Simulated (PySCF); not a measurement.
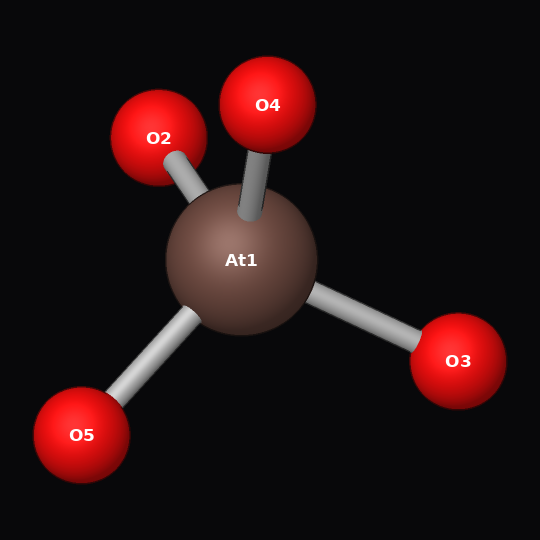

The questions are on atomic polar tensor charges. The species has charge −1 and is a spin singlet. The geometry was computed by an optimisation with PBE0/def2-SVPD with core potentials. Method: RKS-based PBE0, At def2-SVPD with ECP60, O def2-SVPD; scalar-relativistic core potentials; density fitting (PySCF 2.14.0).

List the atomic polar tensor charges.

```csv
atom,value (e)
At1,1.77
O2,−0.69
O3,−0.69
O4,−0.69
O5,−0.69
```

The PySCF run behind this (5 atoms in its input) took 21 s (wall time) on 4 threads (processor not recorded).
